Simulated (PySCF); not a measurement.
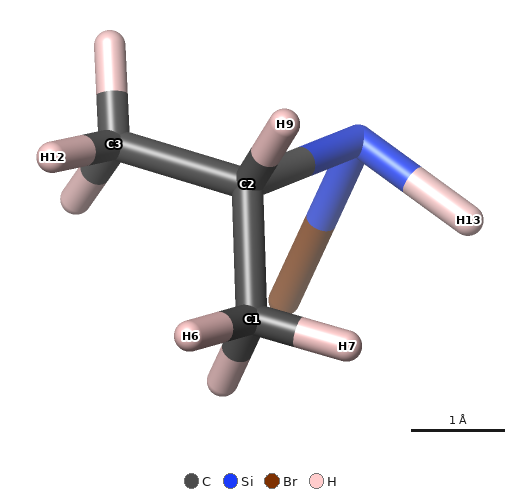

*The structure as given in the input (stick view, seen at a tilt; atoms are numbered from 1 in the order of the input).*

Bond lengths as drawn: Br–Si 2.44 Å, C–C 1.52 to 1.53 Å, C–H 1.10 to 1.11 Å, C–Si 1.97 Å and H–Si 1.55 Å.

**C$_{3}$H$_{8}$BrSi (charge −1): NMR shielding calculation**

System: C$_{3}$H$_{8}$BrSi, charge −1.
Method: GIAO PBE0/pcSseg-1 NMR shielding, non-relativistic, IEF-PCM acetonitrile (PySCF 2.14.0).

The geometry comes from this level: PBE0-D3(BJ)/def2-SVP. It belongs to a series of runs on one base structure; here: solvent acetonitrile. Figures and captions count atoms from 1; the log counts them from 0 in places.

### Input file
```
{"job": {"kind": "nmr", "xc": "PBE0", "basis": "pcSseg-1", "solvent": "acetonitrile", "pop": true}, "charge": -1, "multiplicity": 1}
C      0.085532    -1.028477    -0.972324
C      0.161064    -0.323825     0.375455
C     -0.885106     0.781789     0.471412
Si     1.938755     0.334641     0.924849
Br     2.363685     1.667194    -1.078677
H     -0.933965    -1.405682    -1.199995
H      0.782694    -1.879807    -1.018569
H      0.373915    -0.332413    -1.778214
H     -0.051122    -1.068312     1.173401
H     -0.675739     1.565577    -0.277254
H     -0.868695     1.268958     1.460890
H     -1.914005     0.412325     0.288641
H      2.697273    -0.905526     0.384963
```

The first line tells a small driver script what to run in PySCF; the rest is the geometry in Å.

Launch command:
```bash
OMP_NUM_THREADS=1 python <driver script> task.json out
```

### Log
```
coarse grid: 49064 points
cycle   1  E = -2982.0022072836  dE = -1.292e+00  |g| = 7.606e-01  |ddm| = 3.153e+00
cycle   2  E = -2981.9916981864  dE =  1.051e-02  |g| = 5.471e-01  |ddm| = 1.108e+00
cycle   3  E = -2982.0507922229  dE = -5.909e-02  |g| = 2.020e-01  |ddm| = 6.848e-01
cycle   4  E = -2982.0615173924  dE = -1.073e-02  |g| = 2.535e-02  |ddm| = 2.170e-01
cycle   5  E = -2982.0616383258  dE = -1.209e-04  |g| = 1.004e-02  |ddm| = 2.796e-02
cycle   6  E = -2982.0616619927  dE = -2.367e-05  |g| = 9.546e-04  |ddm| = 9.137e-03
cycle   7  E = -2982.0616622680  dE = -2.753e-07  |g| = 2.123e-04  |ddm| = 3.231e-03
final grid: 101600 points
cycle   8  E = -2982.0615727298  dE = -1.277e-07  |g| = 1.944e-04  |ddm| = 3.258e-03
cycle   9  E = -2982.0615727329  dE = -3.120e-09  |g| = 1.699e-04  |ddm| = 6.557e-04
cycle  10  E = -2982.0615727413  dE = -8.375e-09  |g| = 1.842e-05  |ddm| = 2.375e-04
cycle  11  E = -2982.0615727414  dE = -8.140e-11  |g| = 1.074e-05  |ddm| = 5.007e-05
```

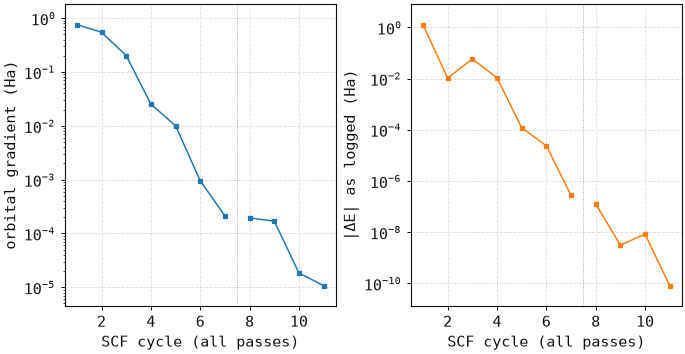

*Convergence of the self-consistent field: orbital gradient and size of the energy change against the SCF cycle. The dotted line marks the change from a coarse to the final integration grid.*

The first 7 cycles use a coarse grid, the final grid takes over at cycle 8, and the field converges after 11 cycles in all.

```
converged SCF energy = -2982.0615727414

GIAO shielding tensors (ppm)
atom      isotropic    diamagn.    paramagn.     s11        s22        s33       span
  0 C      158.113     246.684     -88.571    128.966    160.710    184.663     55.696
  1 C      156.060     246.254     -90.194    139.466    157.237    171.476     32.010
  2 C      162.018     246.858     -84.840    142.607    159.623    183.823     41.216
  3 Si     267.590     876.168    -608.578     88.139    341.690    372.941    284.802
  4 Br    3000.824    3127.199    -126.374   2729.977   2985.348   3287.148    557.170
  5 H       30.086      29.848       0.238     25.255     27.766     37.238     11.984
  6 H       29.997      30.257      -0.260     25.409     27.921     36.661     11.253
  7 H       29.354      30.270      -0.916     23.923     31.417     32.724      8.800
  8 H       30.800      31.218      -0.418     26.160     29.305     36.935     10.775
  9 H       30.127      30.168      -0.041     25.255     31.918     33.208      7.953
 10 H       29.893      29.411       0.482     25.477     27.659     36.543     11.066
 11 H       30.257      29.797       0.460     25.967     27.655     37.150     11.183
 12 H       25.699      29.928      -4.228     23.153     24.049     29.897      6.745
```

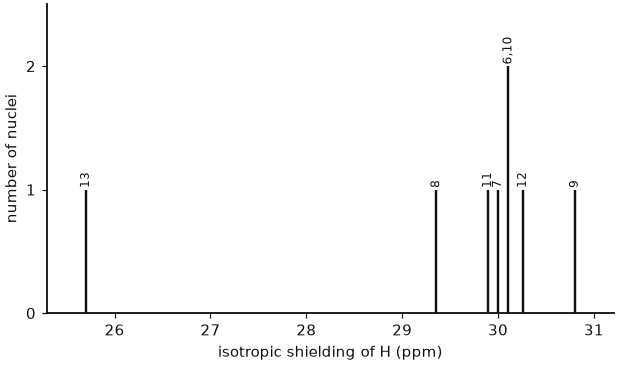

*Isotropic shieldings of the hydrogen nuclei in this fixed geometry, labelled by atom number; shielding grows to the right, so chemical shift grows to the left.*

The least shielded is H13 (25.7 ppm), the most shielded H9 (30.8 ppm).

### Summary

| quantity | value |
| --- | --- |
| outcome | converged |
| total energy | −2982.061573 hartree |
| HOMO | −4.77 eV |
| LUMO | 0.59 eV |
| isotropic shielding, C | 156.1 to 162.0 ppm |
| isotropic shielding, Si | 267.6 ppm |
| isotropic shielding, Br | 3000.8 ppm |
| isotropic shielding, H | 25.7 to 30.8 ppm |
| hardware | 1 CPU thread, shared host |
| wall time | 45 s |
| peak memory | 0.8 GiB |

Spin–orbit coupling is left out, which matters for the heavy atoms.

Hardware: one thread of Intel Xeon at 2.5 GHz. The machine was shared with other jobs.
